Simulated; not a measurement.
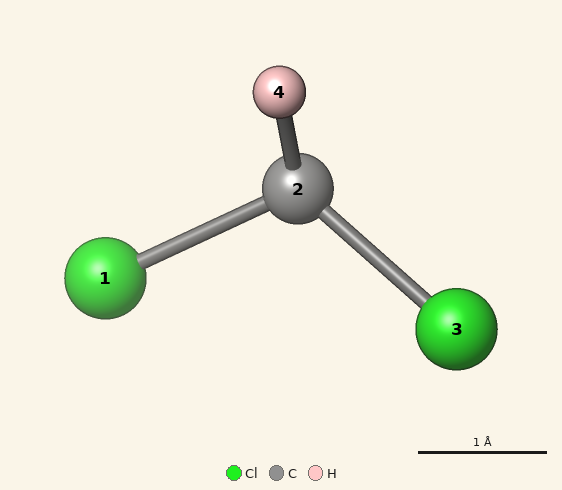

Source: calculation with the program.

Orthographic view. Atoms fade into the background with distance from the viewer. Charge 0, doublet. Geometry: atoms displaced at random (about 0.07 Å) from a stationary point of GFN2-xTB.

Write a Z-matrix (Å, degrees) in the order of the atom numbers, with these reference atoms: 2 to 1; 3 to 2, 1; 4 to 2, 3, 1.

```
Cl 
C    1   1.737
Cl   2   1.683   1   115.0
H    2   1.096   3   115.8   1   132.7
```

Cost: the CCSD(T)/def2-TZVPP run behind this (4 atoms in its input) took 99 s on 4 threads (processor not recorded). The program was a development build.
